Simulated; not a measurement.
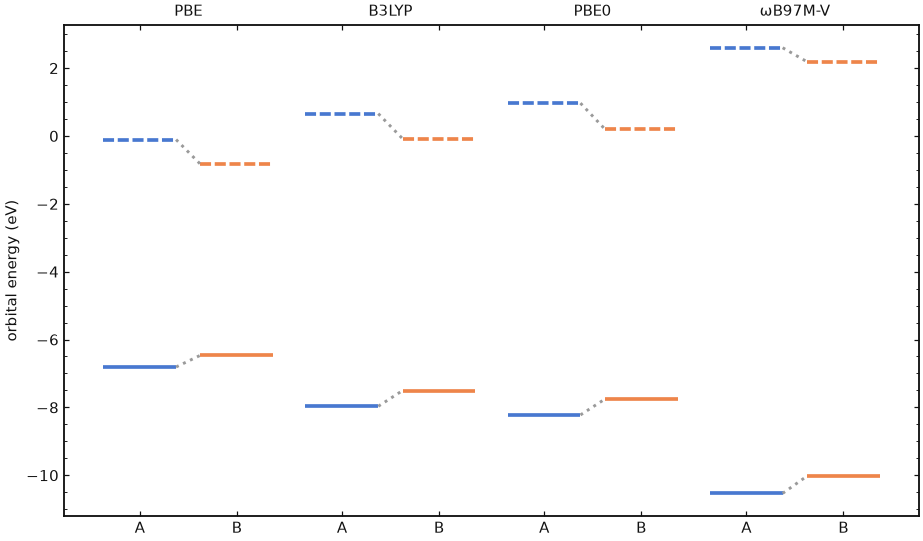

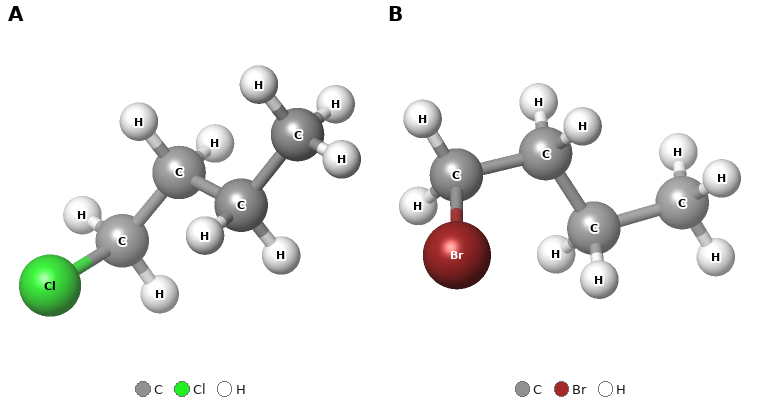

One change: A, C₄H₉Cl (SMILES CCCCCl), becomes B, C₄H₉Br (SMILES CCCCBr). Cl on C is replaced by Br. HOMO (solid) and LUMO (dashed) computed in def2-TZVPP at PBE0-D4/def2-TZVP geometries, both minima by their frequencies, gas phase. Empty levels above zero depend strongly on the basis.

Question: What does the change do to HOMO and LUMO?

Answer: PBE: the HOMO rises by 0.34 eV, the LUMO falls by 0.72 eV, and the separation goes from 6.70 to 5.63 eV. B3LYP: the HOMO rises by 0.46 eV, the LUMO falls by 0.74 eV, and the separation goes from 8.62 to 7.43 eV. PBE0: the HOMO rises by 0.46 eV, the LUMO falls by 0.76 eV, and the separation goes from 9.19 to 7.97 eV. ωB97M-V: the HOMO rises by 0.51 eV, the LUMO falls by 0.41 eV, and the separation goes from 13.13 to 12.22 eV.

Question: Do the functionals agree on the effect?

Answer: They agree on the direction for both levels; the HOMO shift lies between 0.34 and 0.51 eV and the LUMO shift between −0.76 and −0.41 eV, while the separations themselves differ by up to 6.6 eV between functionals.

Known limits of this run: one conformer of each flexible molecule.
